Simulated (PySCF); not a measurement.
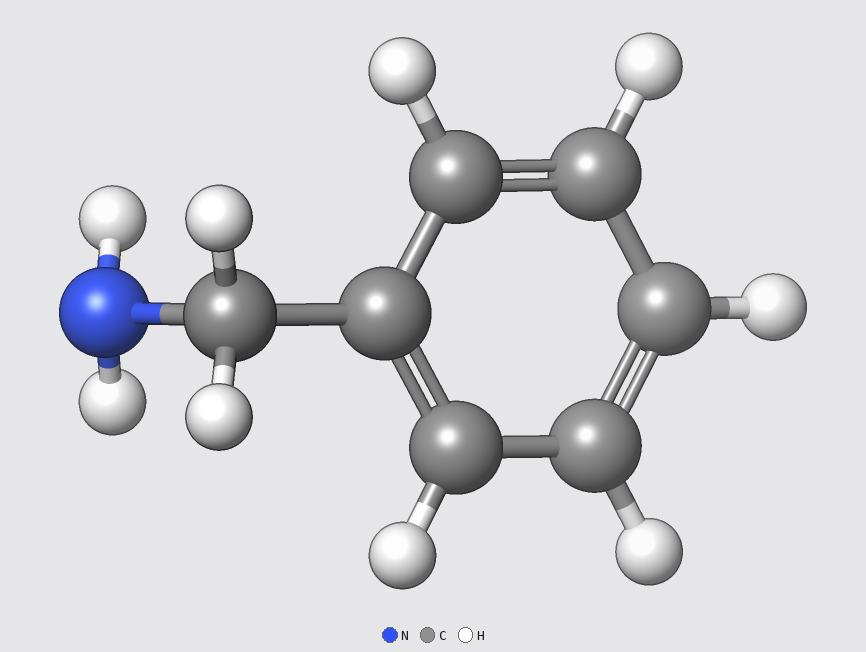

The computed structure is the end point of a PBE0-D3(BJ)/def2-SVP optimisation. No frequency run is at hand to confirm it as a minimum. Program: PySCF 2.14.0.

At this fixed geometry, give polarisability (bohr³), lowest singlet excitation (eV), HOMO energy (eV) at these levels: B3LYP/def2-SVPD; BHandHLYP/def2-SVPD; CAM-B3LYP/def2-SVPD; LDA/def2-SVPD; PBE/def2-SVPD; PBE0/def2-SVPD.

```tsv
level	polarisability (bohr³)	lowest singlet excitation (eV)	HOMO energy (eV)
B3LYP/def2-SVPD	90.7	5.16	−6.60
BHandHLYP/def2-SVPD	88.1	5.54	−7.84
CAM-B3LYP/def2-SVPD	89.2	5.38	−8.14
LDA/def2-SVPD	93.9	4.18	−5.64
PBE/def2-SVPD	92.9	4.30	−5.50
PBE0/def2-SVPD	89.8	5.28	−6.83
```

Run times: 6 timed runs behind this (inputs of 17 atoms) needed 3.4 to 4.7 min of wall time each (median 4.2 min), on one thread of Arm Neoverse V2. The hosts were shared, so the times are rough.
